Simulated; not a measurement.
**C$_{3}$H$_{5}$CuN$_{2}$S: density, localisation and related maps**

Input file:

```
crystal:
  periodic: [false, false, false]
  atoms:
    - {symbol: Cu, position_ang: [-0.218749, 0.174405, -2.112430]}
    - {symbol: C, position_ang: [-0.046850, 0.101991, -0.258885]}
    - {symbol: N, position_ang: [-0.255218, 1.096546, 0.653079]}
    - {symbol: C, position_ang: [-0.034515, 0.689957, 1.956231]}
    - {symbol: C, position_ang: [0.327776, -0.622382, 1.883052]}
    - {symbol: N, position_ang: [0.311695, -0.946588, 0.538569]}
    - {symbol: H, position_ang: [-0.540007, 2.028499, 0.375456]}
    - {symbol: H, position_ang: [-0.151484, 1.349854, 2.811771]}
    - {symbol: H, position_ang: [0.589787, -1.333543, 2.661960]}
    - {symbol: H, position_ang: [0.537650, -1.858211, 0.158745]}
    - {symbol: S, position_ang: [-0.432365, 0.308721, -4.241373]}
    - {symbol: H, position_ang: [-0.087710, -0.989259, -4.426175]}
basis:
  gaussian: {orbitals: def2-TZVP, initial_orbitals: start.molden}
hamiltonian: {xc: pbe0, dispersion: d4}
scf: {omitted_lower_state_checks: [starts]}
output: {forces: true, orbitals: {seedname: orbitals}}
```

Command:

```sh
dft run in.yaml --threads 4 --pin off --events-out ev --progress --plain --max-ram 4787MiB
```

Geometry: r2SCAN-D4/def2-SVP; not at a stationary point (largest force 1.3 eV/Å).

Method: RKS PBE0-D4/def2-TZVP.

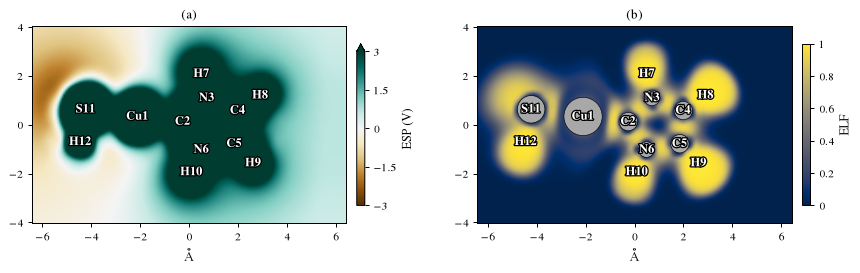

Figure 1. (a) molecular electrostatic potential; (b) electron localisation function on the molecular plane. Grey discs cover the atomic cores in the ELF map.

What do the fields say about this system?

The section cuts through Cu, C, N, H and S sites. C–C (1.36 Å): the ELF peaks at about 0.95 between the atoms (localised, covalent bonding). C–N (1.37 Å): the ELF peaks at about 0.90 between the atoms (localised, covalent bonding). C–Cu (1.86 Å): the ELF peaks at about 0.95 in the valence shell of C, 0.5 Å from its nucleus, and is about 0.30 at the midpoint. Cu–S (2.14 Å): the ELF peaks at about 0.85 in the valence shell of S, 0.9 Å from its nucleus, and is about 0.55 at the midpoint. N–H (1.01 Å): the ELF climbs to about 1 towards the hydrogen, as it does in any bond to H: a covalent bond by its length. In this plane, outside the dense part of the molecule, the potential is most negative (−2.1 V) near S11.

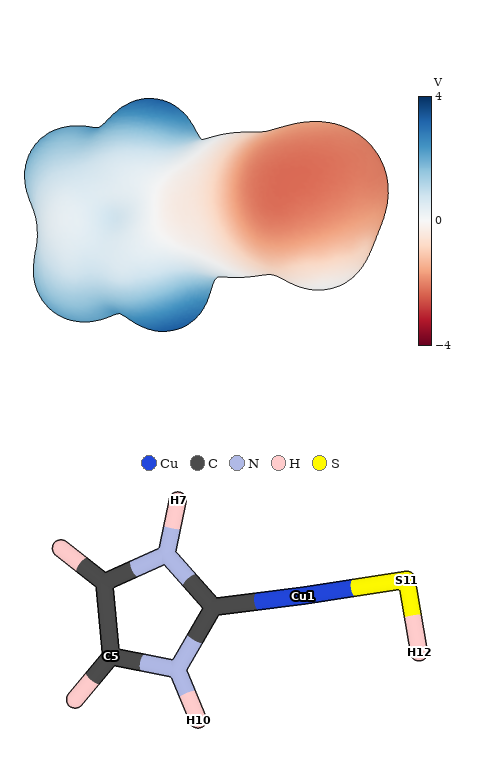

Figure 2. The electrostatic potential painted on the density surface at 0.002 e/bohr³, seen at a tilt; the colour scale runs from red (negative) to blue (positive). The bare structure is drawn below in the same view.

Which sites attract a positive test charge, and which a negative one?

A positive charge is drawn to the negative regions and a negative charge to the positive ones. The most negative region (about −2.3 V) lies over S11, the most positive (about +3.2 V) over H7 and H10.

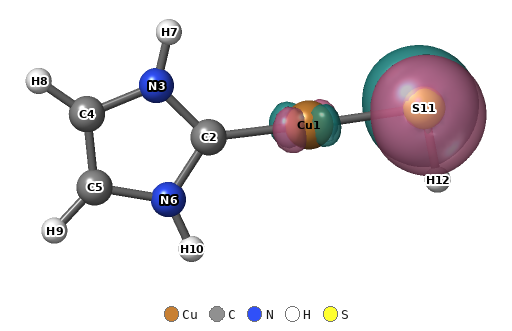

Figure 3. The HOMO at ±0.15 Å⁻³ᐟ² (teal and pink are the two phases), seen at a tilt.

Where does this orbital lie, and at what energy?

By Hirshfeld shares it lies mainly on S11 (about 75 %) and Cu1 (about 15 %); it changes sign across the molecular plane (π type). Its energy is −5.15 eV.

A run of the PBE0-D4/def2-TZVP single point behind this (12 atoms in its input) took 9.5 s of wall time on 4 threads of Arm Neoverse V2. The host was shared, so the time is rough. The program was a development build.
